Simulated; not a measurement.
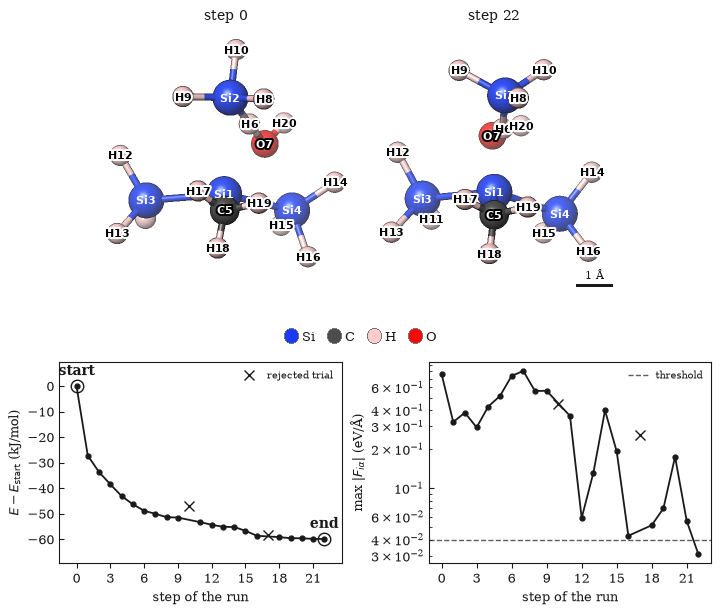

First and last geometry of a constrained relaxation of CH₁₄OSi₄, with the history of the run. A ball-and-stick model, seen at a tilt.

The reaction that was planned forms Si1–O7, Si2–H6 and breaks Si1–Si2, H6–O7 (atoms numbered from 1 in input order).

Level of theory: RKS PBE0-D4/def2-SVP.

Input file:
```yaml
crystal:
  periodic: [false, false, false]
  atoms:
    - {symbol: Si, position_ang: [-0.095200, 0.164400, -0.599500]}
    - {symbol: Si, position_ang: [0.881400, 0.588400, 1.962700]}
    - {symbol: Si, position_ang: [1.753100, -0.824400, -1.633700]}
    - {symbol: Si, position_ang: [-2.159400, -0.885900, -0.244100]}
    - {symbol: C, position_ang: [-0.096500, 2.034800, -1.029700]}
    - {symbol: H, position_ang: [-0.056800, -0.815100, 1.508700]}
    - {symbol: O, position_ang: [-0.795900, -1.836300, 1.175500]}
    - {symbol: H, position_ang: [0.130700, 1.802800, 2.297100]}
    - {symbol: H, position_ang: [2.179000, 1.041900, 1.451700]}
    - {symbol: H, position_ang: [1.218800, 0.012500, 3.275800]}
    - {symbol: H, position_ang: [1.427300, -2.175500, -2.099800]}
    - {symbol: H, position_ang: [2.929000, -0.950400, -0.763900]}
    - {symbol: H, position_ang: [2.214000, -0.095200, -2.825500]}
    - {symbol: H, position_ang: [-2.915800, -0.550900, 0.965300]}
    - {symbol: H, position_ang: [-2.187900, -2.255700, -0.739900]}
    - {symbol: H, position_ang: [-3.018500, -0.191400, -1.267600]}
    - {symbol: H, position_ang: [0.866100, 2.496900, -0.830600]}
    - {symbol: H, position_ang: [-0.321100, 2.183500, -2.082600]}
    - {symbol: H, position_ang: [-0.846200, 2.575600, -0.459600]}
    - {symbol: H, position_ang: [-1.106100, -2.320000, 1.939600]}
basis:
  gaussian: {orbitals: def2-SVP}
hamiltonian: {xc: pbe0, dispersion: d4}
relax: {f_tol: 0.04, max_steps: 150, escape_saddle: false, constraints: [{distance: [0, 6]}, {distance: [1, 5]}, {distance: [0, 1]}, {distance: [5, 6]}]}
```

Run as
```bash
dft run in.yaml --threads 4 --pin off --events-out ev --progress --plain --max-ram 46080MiB --backend cuda --devices 0, --max-vram 37GiB
```

**What do the curves and the structures tell?**

It converged. Over 20 accepted moves (22 points after the start) the energy falls by 59.8 kJ/mol. Largest force component left free by the constraints: 0.76 eV/Å at the start, 0.031 eV/Å at the end. The line search rejected the trial steps at points 10, 17 of the run, counted from 0. H10 moves most after the best rigid fit: 1.25 Å. Largest moves by element: H 1.25 Å, O 1.16 Å, Si 0.32 Å, C 0.16 Å. Near-neighbour distances that change, for instance: Si4–O7 2.186 → 3.066 Å, Si1–H6 2.325 → 2.063 Å, Si4–H15 1.457 → 1.492 Å, Si1–C5 1.919 → 1.887 Å. Bond angles that change, for instance: H6–Si2–H9 129.2° → 97.7°, H6–Si2–H8 116.7° → 143.4°, Si3–Si1–Si4 125.0° → 112.4°. The run took about 40 s of wall time on a shared GPU.

Hardware used: one NVIDIA H100 GPU, with 4 threads of AMD EPYC 7R13. The host and GPU were shared, and the program was a development build.
